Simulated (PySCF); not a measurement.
## GeF₂ (charge +1): geometry relaxation

- system: GeF₂, charge +1, multiplicity 2
- method: PBE0-D3(BJ)/def2-SVP geometry optimisation, gas phase (PySCF 2.14.0)

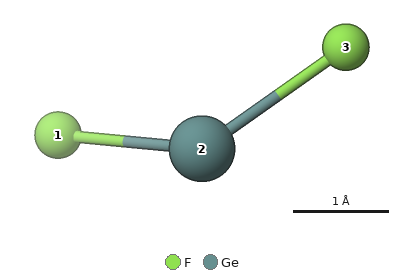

Fig. 1: The input geometry (ball-and-stick view, seen at an oblique angle; atoms are numbered from 1 in the order of the input). Sticks mark near contacts. Bond lengths as drawn: F–Ge 1.86 Å.

Input file:
```
{"job": {"xc": "PBE0", "basis": "def2-SVP", "d3": "d3bj", "grid": 1, "kind": "geom"}, "charge": 1, "multiplicity": 2}
F     -1.639883    -0.290711    -0.012929
Ge     0.012625     0.554128    -0.041060
F      1.673186    -0.273619     0.003775
```

The first line tells a small driver script what to run in PySCF; the rest is the geometry in Å.

Run on 1 CPU thread, shared host.

Launch command:
```bash
OMP_NUM_THREADS=1 python <driver script> task.json out
```

Output:
```
step   0  E = -2275.45219023  max force = 0.055430
step   1  E = -2275.47250168  max force = 0.025337
step   2  E = -2275.47536876  max force = 0.012314
step   3  E = -2275.47568755  max force = 0.001578
step   4  E = -2275.47573976  max force = 0.000800
step   5  E = -2275.47576162  max force = 0.000119
step   6  E = -2275.47576208  max force = 0.000116
optimisation converged
```

Trajectory as extended XYZ (Å, eV, eV/Å), 7 frames, from step=0 to step=6:
```
3
Properties=species:S:1:pos:R:3:forces:R:3 step=0 energy=-61918.20792
F    -1.6399   -0.2907   -0.0129    2.8386   1.3400  -0.0430
Ge    0.0126    0.5541   -0.0411    0.0117  -2.6450   0.1143
F     1.6732   -0.2736    0.0038   -2.8503   1.3050  -0.0714
3
Properties=species:S:1:pos:R:3:forces:R:3 step=1 energy=-61918.76062
F    -1.5071   -0.2939   -0.0121    1.2996   0.6328  -0.0213
Ge    0.0127    0.5627   -0.0415    0.0033  -1.2488   0.0563
F     1.5403   -0.2790    0.0033   -1.3029   0.6159  -0.0351
3
Properties=species:S:1:pos:R:3:forces:R:3 step=2 energy=-61918.83864
F    -1.4394   -0.2876   -0.0119   -0.3711  -0.3179   0.0102
Ge    0.0129    0.5520   -0.0409   -0.0004   0.6332  -0.0216
F     1.4725   -0.2746    0.0025    0.3715  -0.3153   0.0114
3
Properties=species:S:1:pos:R:3:forces:R:3 step=3 energy=-61918.84731
F    -1.4458   -0.2941   -0.0113    0.0812  -0.0164  -0.0005
Ge    0.0130    0.5657   -0.0413   -0.0009   0.0356   0.0039
F     1.4788   -0.2818    0.0024   -0.0802  -0.0192  -0.0034
3
Properties=species:S:1:pos:R:3:forces:R:3 step=4 energy=-61918.84873
F    -1.4378   -0.2975   -0.0107    0.0409  -0.0103  -0.0011
Ge    0.0131    0.5734   -0.0413    0.0003   0.0218   0.0049
F     1.4706   -0.2861    0.0018   -0.0411  -0.0116  -0.0038
3
Properties=species:S:1:pos:R:3:forces:R:3 step=5 energy=-61918.84933
F    -1.4285   -0.3014   -0.0097   -0.0020   0.0002  -0.0020
Ge    0.0133    0.5824   -0.0410   -0.0005   0.0005   0.0061
F     1.4611   -0.2913    0.0004    0.0025  -0.0008  -0.0041
3
Properties=species:S:1:pos:R:3:forces:R:3 step=6 energy=-61918.84934
F    -1.4288   -0.3011   -0.0094   -0.0005   0.0001  -0.0021
Ge    0.0134    0.5822   -0.0406    0.0006   0.0001   0.0060
F     1.4613   -0.2913   -0.0001   -0.0001  -0.0002  -0.0039
```

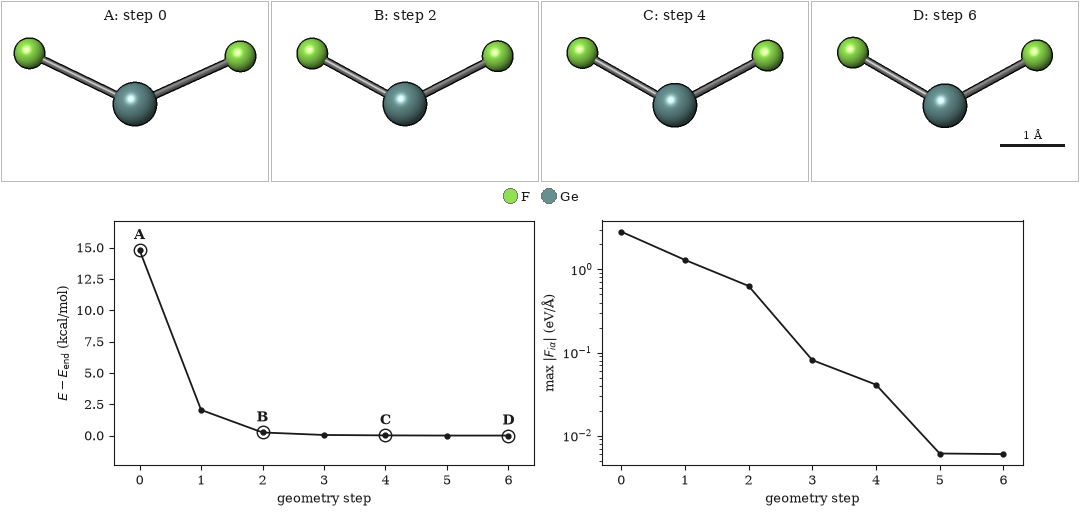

Fig. 2: Frames of the relaxation (ball-and-stick view, seen at a tilt) above the curves, on which the letters mark them (steps are counted from 0).

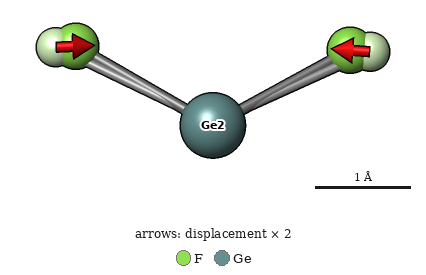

Fig. 3: Start (faint) and end (solid) with the displacements as red arrows, magnified 2 times (ball-and-stick view, seen at a tilt). The two geometries are laid on each other by the best rigid fit. Over 6 geometry steps the energy falls by 14.8 kcal/mol. Largest force component: 2.9 eV/Å at the start, 0.006 eV/Å at the end. The largest moves after the best rigid fit, 0.21 Å, are those of F1 and F3. By element the largest moves are F 0.21 Å, Ge 0.03 Å. Distances before and after: F1–Ge2 1.856 → 1.691 Å. Among the angles that change: F1–Ge2–F3 126.4° → 117.4°. (Atoms are counted from 1 in the order of the input.)

Results in brief:

| quantity | value |
| --- | --- |
| outcome | converged |
| total energy | −2275.475762 hartree |
| ⟨S²⟩ | 0.755 |
| point group | C2v |
| wall time | 15 s |
| peak memory | 0.45 GiB |

Hardware: one thread of Intel Xeon Platinum 8488C. The machine was shared with other jobs.
